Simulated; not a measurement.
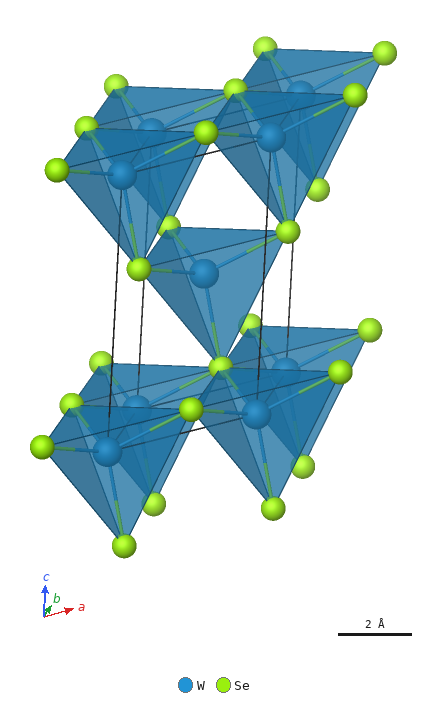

Fig. 1: The structure as given in the input (polyhedral view of the reduced cell, seen slightly off an axis; polyhedra are completed across the faces of the cell). An atom can appear more than once, as a periodic image.

**Single-point calculation of WSe**

WSe (F-43m, 4 atoms in the cell), computed with DFT r2SCAN+U, scalar-relativistic, plane waves, PAW, Ueff = 6.2 eV on W d.

The structure was built on a prototype by a generator; it need not be a known phase. The run did not end well. It belongs to a series of runs on one base structure; here: volume dafm0: 1.04 V/V0.

The input:
```yaml
crystal:
  lattice:
    - [0.0, 3.1430076887, 3.1430076887]
    - [3.1430076887, 0.0, 3.1430076887]
    - [6.2860153774, 6.2860153774, 0.0]
  atoms:
    - { symbol: W, position: [0.0, 1.0, 1.0], spin: 1.0 }
    - { symbol: Se, position: [0.25, 0.25, 0.125] }
    - { symbol: W, position: [0.0, 1.0, 0.5], spin: -1.0 }
    - { symbol: Se, position: [0.25, 0.25, 0.625] }
basis:
  ecutwfc: 500
kpoints:
  mp_grid: { grid: [12, 12, 6] }
hamiltonian:
  xc: r2scan
  hubbard: { sites: [{ species: W, l: d, u_eff: 6.2 }] }
scf:
  occupations: { method: gaussian, width: 0.1 }
output:
  forces: true
  stress: true
  eigenvalues: true
  populations: true
magnetization:
  spin_polarized: true
```

Run on 1 thread of Intel Xeon (Sapphire Rapids), 32 GiB of memory available, shared host.

Command:
```bash
dft run input.yaml --threads 1 --pin off --max-ram 2560MiB --backend cpu --events-out ev --progress --plain --runs-dir out
```

What the program printed:
```
W: projections on atomic orbitals take those of the free atom [Kr 4d10 4f14] 5s2 5p6 5d4 6s2, of charge +0.00 (hamiltonian.pseudopotentials.projection_atoms); the dataset's partial waves leave at most 6.5e-5 of an orbital's norm unspanned inside its sphere
Se: projections on atomic orbitals take those of the free atom [Ar] 3d10 4s2 4p4, of charge +0.00 (hamiltonian.pseudopotentials.projection_atoms); the dataset's partial waves leave at most 2.3e-6 of an orbital's norm unspanned inside its sphere
Engine: dft, x86_64-unknown-linux-gnu
Pseudopotentials: kind: paw
Pseudopotential: W, paw, valence charge 14, recommended cutoff 500 eV (meta_gga), W.paw
Pseudopotential: Se, paw, valence charge 16, recommended cutoff 500 eV (meta_gga), Se.paw
Functional definition: r2SCAN
  parameter k0 = 0.174
  parameter k1 = 0.065
  parameter a1 = 4.9479
  exchange = r2scan_x(k0 = k0, k1 = k1, a1 = a1)
  correlation = r2scan_c
Crystal: 4 atoms, lattice volume = 124.193 Å³
Basis set: ecut = 500 eV, 3159 PW (Γ), exchange–correlation on 144×144×288 points (64 copies of the dense FFT grid, shifted against one another)
Bands: 38, of which v1, the nominal top of the filled ones, is band 30 counted from 1 (29 counted from 0)
Symmetry: 6 space group operations
Space group: R3m (ITA 160), of the structure as read, at distance tolerance 5.0e-5 Å
Magnetic group: BNS 160.68 (UNI 1298), of the structure as read, at distance tolerance 5.0e-5 Å
k-points: 98 of 864 (time reversal used)
Non-local potential: W, projectors of the file, l = 0: 3, l = 1: 2, l = 2: 2, l = 3: 1
Non-local potential: Se, projectors of the file, l = 0: 2, l = 1: 2, l = 2: 3, l = 3: 1
PAW form: soft (Blöchl's): semilocal exchange-correlation on the pseudo side does not see the compensation charge
PAW frozen core: W, regenerated for the run's functional (the file was generated under x = pbe(κ = 0.804, μ = 0.2195149727645171), c = pbe(β = 0.06672455060314922))
PAW frozen core: Se, regenerated for the run's functional (the file was generated under x = pbe(κ = 0.804, μ = 0.2195149727645171), c = pbe(β = 0.06672455060314922))
PAW one-centre angular grid: W, 590 points (default); XC on 160 Gauss nodes
PAW one-centre angular grid: Se, 590 points (default); XC on 160 Gauss nodes
Initial density: superposition of atomic densities (chi_scale 0.1, normalization cell)
Starting moments: Σ|m| = 2 μB on 2 of 4 sites
Starting magnetic order: antiferromagnet; a translation exchanges its spin sublattices: spin-degenerate at every k-point
Initial wavefunctions: pseudopotential atomic-orbital guess
Functional: x = r2scan, c = r2scan; τ floored in thin density (d = 2e-4 eV/Å³)
iter 1 solved again at ethr=1.60e-3 eV; its pass at ethr=3.10e-3 eV (dr2=9.59e-1 eV) is discarded
SCF iter   1: F=—  HF=-31729.612863 eV  |F-HF|=—  |Δ(HF+E_count)|=         —  Δρ=3.53e-2 (↑3.53e-2 ↓3.53e-2)  dr2=9.63e-1  dr2_τ=1.99e-1  dr2_m=1.23e0  M=0.000 μB ∫|m|=5.869 μB  β_m=1.00  ethr=1.60e-3  ⟨swp⟩=1.0  Hψ=17514  notcnv=0
preconditioner: auto → Kerker (q_TF=auto, 2.417 Å⁻¹)  [metal: Δε(μ)=0.003 eV  Ē_g=7.044 eV  σ=0.100 eV  W_gap=0.02  n_scr=28 (ndim 8)  ℏωp=16.3 eV  f_vac=0.048  D(μ)=5.72/eV (n_scr^D=48)]
spin=Collinear: Kerker preconditioning applied to the charge; magnetization (m = ρ↑ − ρ↓) channel mixes plain (no charge-response kernel on spin).
SCF iter   2: F=—  HF=-31734.329806 eV  |F-HF|=—  |Δ(HF+E_count)|=    4.72e0  Δρ=1.80e-2 (↑1.80e-2 ↓1.80e-2)  dr2=5.46e-1  dr2_τ=3.49e-2  dr2_m=2.54e-1  M=0.000 μB ∫|m|=7.622 μB  β_m=1.00  ethr=1.60e-3  ⟨swp⟩=3.4  Hψ=7923  notcnv=0  defer=3  κ⁻¹=1.0e0(r=1)
SCF iter   3: F=—  HF=-31736.538373 eV  |F-HF|=—  |Δ(HF+E_count)|=    2.21e0  Δρ=9.86e-3 (↑9.86e-3 ↓9.86e-3)  dr2=4.06e-1  dr2_τ=5.87e-3  dr2_m=3.50e-2  M=0.000 μB ∫|m|=8.250 μB  β_m=1.00  ethr=9.10e-4  ⟨swp⟩=3.0  Hψ=6394  notcnv=0  defer=189  κ⁻¹=3.1e-2(r=2)
SCF iter   4: F=—  HF=-31737.664688 eV  |F-HF|=—  |Δ(HF+E_count)|=    1.13e0  Δρ=2.93e-3 (↑2.93e-3 ↓2.93e-3)  dr2=4.03e-2  dr2_τ=1.40e-3  dr2_m=4.70e-3  M=0.000 μB ∫|m|=8.516 μB  β_m=1.00  ethr=6.76e-4  ⟨swp⟩=3.0  Hψ=6368  notcnv=0  defer=188  κ⁻¹=1.2e-3(r=3)
SCF iter   5: F=—  HF=-31738.294552 eV  |F-HF|=—  |Δ(HF+E_count)|=   6.30e-1  Δρ=2.59e-3 (↑2.59e-3 ↓2.59e-3)  dr2=2.90e-2  dr2_τ=3.13e-4  dr2_m=3.20e-3  M=0.000 μB ∫|m|=8.706 μB  β_m=1.00  ethr=6.71e-5  ⟨swp⟩=2.1  Hψ=5850  notcnv=0  defer=200  κ⁻¹=4.0e-4(r=4)
SCF iter   6: F=—  HF=-31738.639753 eV  |F-HF|=—  |Δ(HF+E_count)|=   3.45e-1  Δρ=1.53e-3 (↑1.53e-3 ↓1.53e-3)  dr2=1.27e-2  dr2_τ=8.91e-5  dr2_m=1.14e-3  M=0.000 μB ∫|m|=8.827 μB  β_m=1.00  ethr=4.83e-5  ⟨swp⟩=2.1  Hψ=5357  notcnv=0  defer=207  κ⁻¹=3.3e-4(r=5)
SCF iter   7: F=—  HF=-31738.827483 eV  |F-HF|=—  |Δ(HF+E_count)|=   1.88e-1  Δρ=1.22e-3 (↑1.22e-3 ↓1.22e-3)  dr2=6.46e-3  dr2_τ=5.21e-5  dr2_m=4.26e-4  M=0.000 μB ∫|m|=8.906 μB  β_m=1.00  ethr=2.12e-5  ⟨swp⟩=2.0  Hψ=5875  notcnv=0  defer=211  κ⁻¹=6.9e-5(r=6)
SCF iter   8: F=—  HF=-31738.927672 eV  |F-HF|=—  |Δ(HF+E_count)|=   1.00e-1  Δρ=9.52e-4 (↑9.52e-4 ↓9.52e-4)  dr2=1.54e-3  dr2_τ=2.34e-4  dr2_m=8.36e-4  M=0.000 μB ∫|m|=8.998 μB  β_m=1.00  ethr=1.08e-5  ⟨swp⟩=2.0  Hψ=6194  notcnv=0  defer=211  κ⁻¹=3.2e-6(r=7)
SCF iter   9: F=—  HF=-31738.983662 eV  |F-HF|=—  |Δ(HF+E_count)|=   5.60e-2  Δρ=6.32e-4 (↑6.32e-4 ↓6.32e-4)  dr2=1.86e-3  dr2_τ=2.33e-5  dr2_m=2.54e-4  M=0.000 μB ∫|m|=9.050 μB  β_m=1.00  ethr=2.56e-6  ⟨swp⟩=2.0  Hψ=6178  notcnv=0  defer=210  κ⁻¹=2.1e-6(r=8)
SCF iter  10: F=—  HF=-31739.014672 eV  |F-HF|=—  |Δ(HF+E_count)|=   3.10e-2  Δρ=4.87e-4 (↑4.87e-4 ↓4.87e-4)  dr2=1.18e-3  dr2_τ=7.51e-6  dr2_m=1.25e-4  M=0.000 μB ∫|m|=9.087 μB  β_m=0.30  ethr=2.56e-6  ⟨swp⟩=2.0  Hψ=5301  notcnv=0  defer=209
Mixer restart at iter 10: flushing history
spin-set hold released at iteration 10 (site moments contracting): the magnetisation degrees of freedom join the quasi-Newton model from the next iteration; the mixer history was flushed
SCF iter  11: F=—  HF=-31739.032017 eV  |F-HF|=—  |Δ(HF+E_count)|=   1.73e-2  Δρ=5.85e-4 (↑5.85e-4 ↓5.85e-4)  dr2=1.50e-3  dr2_τ=5.33e-6  dr2_m=2.04e-4  M=0.000 μB ∫|m|=9.110 μB  β_m=0.30  ethr=1.96e-6  ⟨swp⟩=1.9  Hψ=4421  notcnv=0  defer=210  κ⁻¹=1.0e0(r=1)
SCF iter  12: F=—  HF=-31739.053561 eV  |F-HF|=—  |Δ(HF+E_count)|=   2.15e-2  Δρ=6.77e-4 (↑6.77e-4 ↓6.77e-4)  dr2=1.76e-3  dr2_τ=4.96e-6  dr2_m=3.00e-4  M=0.000 μB ∫|m|=9.178 μB  β_m=0.30  ethr=1.96e-6  ⟨swp⟩=2.4  Hψ=6632  notcnv=0  defer=209  κ⁻¹=1.3e-3(r=2)
SCF iter  13: F=—  HF=-31739.054424 eV  |F-HF|=—  |Δ(HF+E_count)|=   8.63e-4  Δρ=2.27e-4 (↑2.27e-4 ↓2.27e-4)  dr2=1.29e-4  dr2_τ=2.28e-6  dr2_m=2.89e-5  M=0.000 μB ∫|m|=9.202 μB  β_m=0.30  ethr=1.96e-6  ⟨swp⟩=2.1  Hψ=5611  notcnv=0  defer=204  κ⁻¹=2.1e-4(r=3)
SCF iter  14: F=—  HF=-31739.054499 eV  |F-HF|=—  |Δ(HF+E_count)|=   7.51e-5  Δρ=1.80e-4 (↑1.80e-4 ↓1.80e-4)  dr2=5.24e-5  dr2_τ=1.22e-6  dr2_m=2.13e-5  M=0.000 μB ∫|m|=9.208 μB  β_m=0.30  ethr=2.16e-7  ⟨swp⟩=2.0  Hψ=4674  notcnv=0  defer=204  κ⁻¹=2.0e-4(r=4)
SCF iter  15: F=—  HF=-31739.054573 eV  |F-HF|=—  |Δ(HF+E_count)|=   7.47e-5  Δρ=4.23e-5 (↑4.23e-5 ↓4.23e-5)  dr2=6.15e-6  dr2_τ=1.15e-7  dr2_m=7.19e-7  M=0.000 μB ∫|m|=9.212 μB  β_m=0.30  ethr=8.74e-8  ⟨swp⟩=2.0  Hψ=6544  notcnv=0  defer=218  κ⁻¹=3.1e-5(r=5)
SCF iter  16: F=—  HF=-31739.054578 eV  |F-HF|=—  |Δ(HF+E_count)|=   4.33e-6  Δρ=3.26e-5 (↑3.26e-5 ↓3.26e-5)  dr2=3.44e-6  dr2_τ=4.24e-8  dr2_m=4.87e-7  M=0.000 μB ∫|m|=9.212 μB  β_m=0.30  ethr=1.03e-8  ⟨swp⟩=2.0  Hψ=4367  notcnv=0  defer=218  κ⁻¹=1.6e-5(r=6)
SCF iter  17: F=—  HF=-31739.054581 eV  |F-HF|=—  |Δ(HF+E_count)|=   3.52e-6  Δρ=1.08e-5 (↑1.08e-5 ↓1.08e-5)  dr2=4.87e-7  dr2_τ=5.95e-9  dr2_m=4.29e-8  M=0.000 μB ∫|m|=9.214 μB  β_m=0.30  ethr=5.73e-9  ⟨swp⟩=2.0  Hψ=5240  notcnv=0  defer=218  κ⁻¹=1.0e-6(r=7)
SCF iter  18: F=—  HF=-31739.054581 eV  |F-HF|=—  |Δ(HF+E_count)|=   1.81e-7  Δρ=8.89e-6 (↑8.89e-6 ↓8.89e-6)  dr2=2.78e-7  dr2_τ=3.62e-9  dr2_m=3.88e-8  M=0.000 μB ∫|m|=9.213 μB  β_m=0.30  ethr=8.12e-10  ⟨swp⟩=1.1  Hψ=3505  notcnv=0  defer=217  κ⁻¹=9.1e-7(r=8)
SCF iter  19: F=-31739.054582 eV  HF=-31739.054582 eV  |F-HF|=9.14e-9  |Δ(HF+E_count)|=   3.41e-7  Δρ=2.72e-6 (↑2.72e-6 ↓2.72e-6)  dr2=2.38e-8  dr2_τ=3.66e-10  dr2_m=2.26e-9  M=0.000 μB ∫|m|=9.213 μB  ethr=1.67e-10  ⟨swp⟩=10.0  Hψ=17399  notcnv=0
SCF 1 converged in 19 iterations: F = -31739.054582 eV  dr2 = 2.38e-8
  greatest PAW one-centre occupation: 1.000 electrons in one spin orbital (limit 2), on the Se atom at site 3 (counted from 0), in its partial waves of l = 2
```

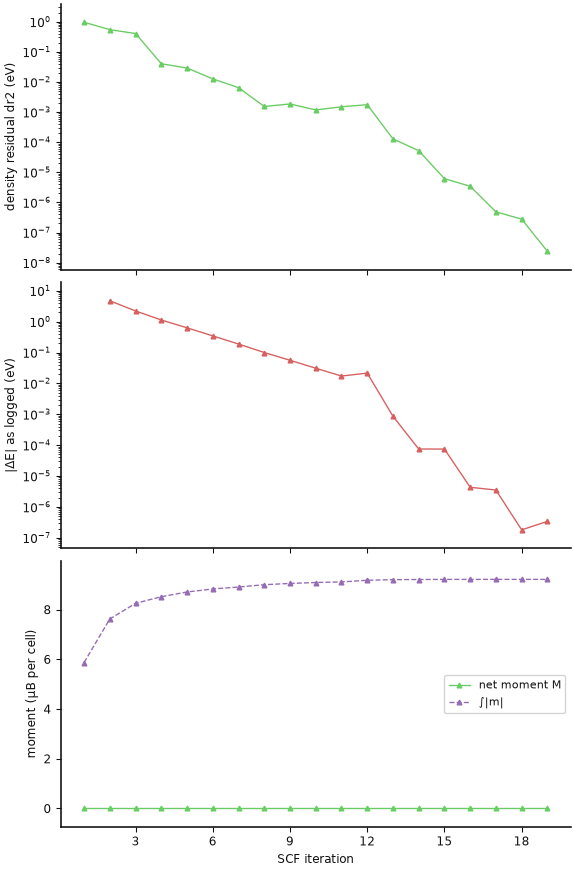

Fig. 2: Convergence of the self-consistent field: density residual dr2, size of the energy change and magnetic moment against the SCF iteration. The run ended after 19 iterations. The net moment stays at 0.0 μB per cell.

```
Symmetry: 2 space group operations
k-points: 242 of 864 (time reversal used)
Initial density: read from a saved state, or passed on in memory by an earlier SCF of this step, an earlier step, the calling program or the single point that the run made first
Starting moments: Σ|m| = 2 μB on 2 of 4 sites; this step starts from the density that it was given
Initial wavefunctions: those read from a saved state, or passed on in memory by an earlier step or the calling program
the translation (0, 0, 0.5) carries every atom to within crystal.symmetry.tolerance of an atom of its element with the starting moment reversed, but both spin channels are solved: the run starts from a saved state that isn't shown to keep it, or this solve from the single point that its walk made first
```

What the run reported:

| quantity | value |
| --- | --- |
| outcome | stopped at the time limit |
| space group (tolerance 0.01 Å) | F-43m (216) |
| wall time | 2.4 min |
| peak memory | 2.2 GiB |

The run was cut off by its time limit, so the output is incomplete. The electronic state found may not be the lowest one.
